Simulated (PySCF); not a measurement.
**Run report: Si2NH6Cl, excited-state calculation**

The run: excited-state calculation of Si2NH6Cl, SMILES N[SiH2][SiH2]Cl. Method and program: TDDFT PBE0/aug-cc-pVDZ, vertical, IEF-PCM water (non-equilibrium linear response), core orbitals frozen in the response (PySCF 2.14.0).

The geometry comes from this level: GFN2-xTB. It belongs to a series of runs on one base structure; here: solvent water; PBE0/aug-cc-pVDZ; 12 states; grid level 1; aux def2-universal-jkfit.

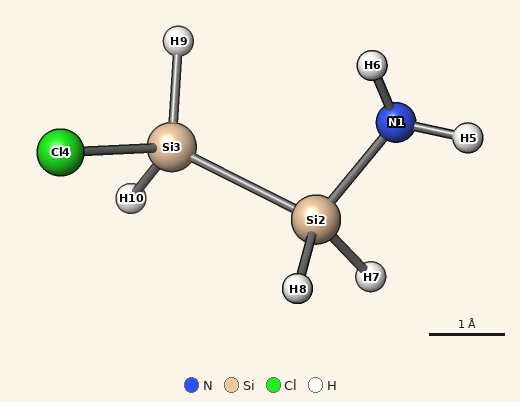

**Figure 1.** The structure as given in the input (ball-and-stick view, seen at an oblique angle; atoms are numbered from 1 in the order of the input).

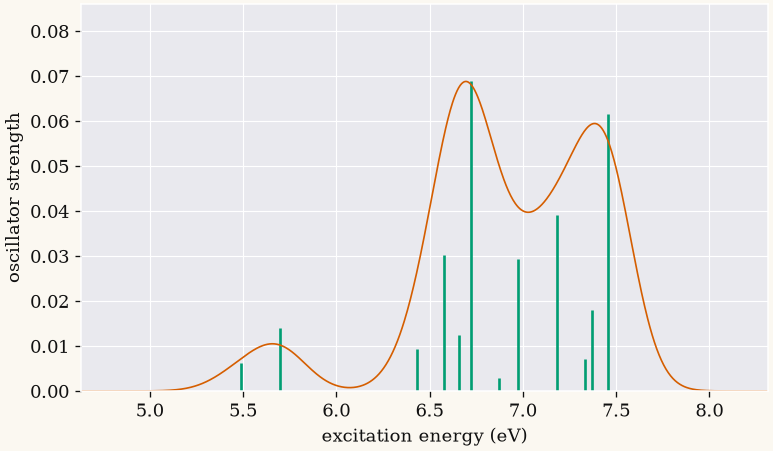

**Figure 2.** Computed excitations as sticks (degenerate states added up, dark ones marked on the axis), with a Gaussian envelope of 0.35 eV full width at half maximum, scaled to the tallest. Of the 12 states the lowest lies at 5.49 eV (f = 0.006); the strongest line is at 6.72 eV, or 184 nm (f = 0.069).

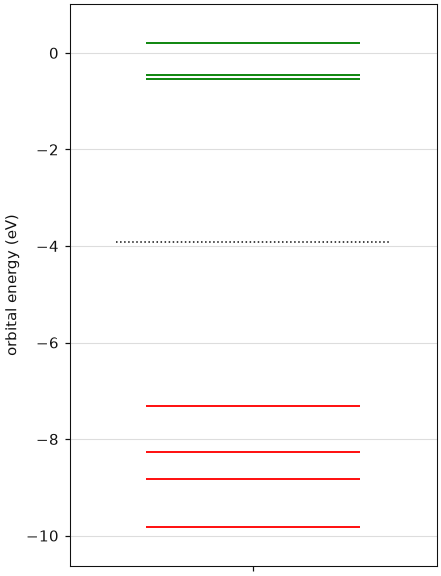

**Figure 3.** Orbital energies near the frontier; the dotted line parts filled from empty levels, and levels within 0.02 eV of each other stand side by side. Highest filled −7.31 eV, lowest empty −0.54 eV, 6.77 eV apart.

These pictures come from the run below.

### Input
```
{"job": {"kind": "uv", "xc": "PBE0", "basis": "aug-cc-pVDZ", "solvent": "water", "nstates": 12, "ntriplets": 5, "tda": false, "grid": 1, "scf": {"aux": "def2-universal-jkfit"}}, "charge": 0, "multiplicity": 1}
N     -1.675628    -0.492681     0.316463
Si    -0.551756     0.684264    -0.252518
Si     1.517508    -0.336497    -0.226659
Cl     2.641103     0.339113     1.328709
H     -2.662168    -0.305951     0.235135
H     -1.495471    -0.976898     1.181222
H     -1.030502     0.983807    -1.605406
H     -0.575300     1.958189     0.493962
H      1.521600    -1.794320    -0.072914
H      2.319497    -0.054372    -1.420521
```

The first line tells a small driver script what to run in PySCF; the rest is the geometry in Å.

Run as:
```bash
OMP_NUM_THREADS=1 python <driver script> task.json out
```

### Output
```
final grid: 39096 points
cycle   1  E = -1097.1174416150  dE =  1.901e-01  |g| = 4.205e-01  |ddm| = 6.426e+00
cycle   2  E = -1097.0832907206  dE =  3.415e-02  |g| = 5.688e-01  |ddm| = 1.746e+00
cycle   3  E = -1097.1589298852  dE = -7.564e-02  |g| = 4.751e-02  |ddm| = 9.089e-01
cycle   4  E = -1097.1594327788  dE = -5.029e-04  |g| = 1.659e-02  |ddm| = 1.337e-01
cycle   5  E = -1097.1595125291  dE = -7.975e-05  |g| = 1.923e-03  |ddm| = 4.650e-02
cycle   6  E = -1097.1595137165  dE = -1.187e-06  |g| = 3.756e-04  |ddm| = 6.590e-03
cycle   7  E = -1097.1595137586  dE = -4.203e-08  |g| = 1.009e-04  |ddm| = 1.384e-03
cycle   8  E = -1097.1595137621  dE = -3.523e-09  |g| = 1.993e-05  |ddm| = 3.727e-04
cycle   9  E = -1097.1595137623  dE = -1.719e-10  |g| = 4.258e-06  |ddm| = 9.856e-05
converged SCF energy = -1097.1595137623

Static polarisability (au): isotropic 107.052, principal 97.114 105.980 118.062

Singlet excitations
state   eV       nm        f      main configurations
  1   5.4879    225.9   0.00623   H->L+1 0.77, H->L 0.21
  2   5.6978    217.6   0.01407   H->L 0.76, H->L+1 0.22
  3   6.4337    192.7   0.00930   H-1->L 0.97
  4   6.5766    188.5   0.03021   H->L+2 0.86
  5   6.6560    186.3   0.01241   H-1->L+1 0.46, H->L+3 0.40
  6   6.7217    184.5   0.06878   H->L+3 0.48, H-1->L+1 0.44
  7   6.8746    180.4   0.00286   H-2->L 0.94
  8   6.9727    177.8   0.02942   H->L+4 0.81
  9   7.1849    172.6   0.03918   H->L+5 0.88
 10   7.3355    169.0   0.00708   H->L+6 0.72, H->L+8 0.09
 11   7.3689    168.3   0.01798   H-2->L+1 0.85
 12   7.4590    166.2   0.06148   H-1->L+2 0.82

Triplet excitations (Tamm-Dancoff, eV): 5.1883 5.3032 5.9412 5.9595 6.4240
```

### Results in brief

```csv
quantity,value
outcome,converged
total energy,−1097.159514 hartree
HOMO,−7.31 eV
LUMO,−0.54 eV
dipole moment,2.50 D
mean polarisability,107.05 a.u.
lowest singlet excitation,5.49 eV
hardware,"1 CPU thread, shared host"
wall time,13 s
peak memory,0.67 GiB
```

Settings chosen away from the usual ones: solvent water; PBE0/aug-cc-pVDZ; 12 states; grid level 1; aux def2-universal-jkfit.

Hardware: one thread of Arm Neoverse V1. The machine was shared with other jobs.
